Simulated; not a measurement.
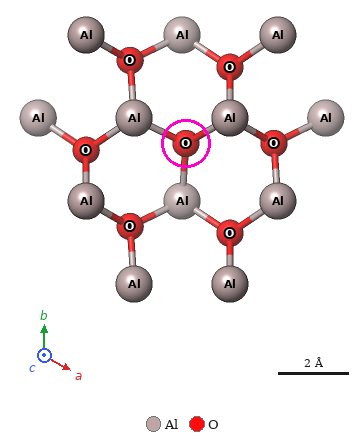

Perfect Al$_{2}$O$_{3}$. The picture is a ball-and-stick view of the atoms within 4.6 Å of one point, in a slice 4.2 Å thick across the line of sight, seen along the c axis.

All numbers below come from an electronic-structure code, DFT, HSE06, PAW, plane waves. Set-up: plane-wave cutoff 420 eV; k-point mesh 1 × 1 × 1; mesh shifted by (0.25, 0.25, 0.25); collinear spin. Fermi-Dirac smearing of 0.01 eV. The axes drawn are those of the host's conventional cell.

An oxygen atom is replaced by nitrogen at the ringed place, in charge state 0. The supercell has 120 sites, and the atoms are relaxed at the host's cell.

**How do the neighbours respond?**

In the host the O atom has 4 Al at 1.86 to 1.97 Å; the N atom ends with 4 Al at 1.90 to 2.02 Å. Of the host's atoms, an aluminium atom moves furthest from its site, by 0.06 Å. The cell's net moment is 1.00 μB.

The relaxed defect, seen from the same direction:

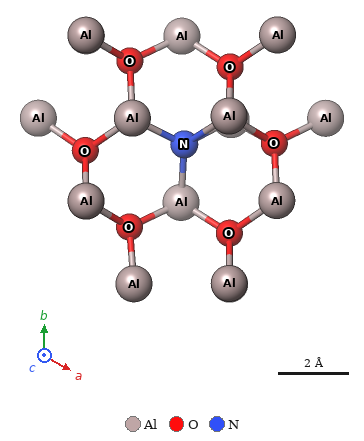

Timing: the HSE06 relaxation behind this (120 atoms in its input) needed 66 s of wall time on one NVIDIA GB200 GPU, with 8 threads of Arm Neoverse V2. The machine was shared, and the program was a development build.
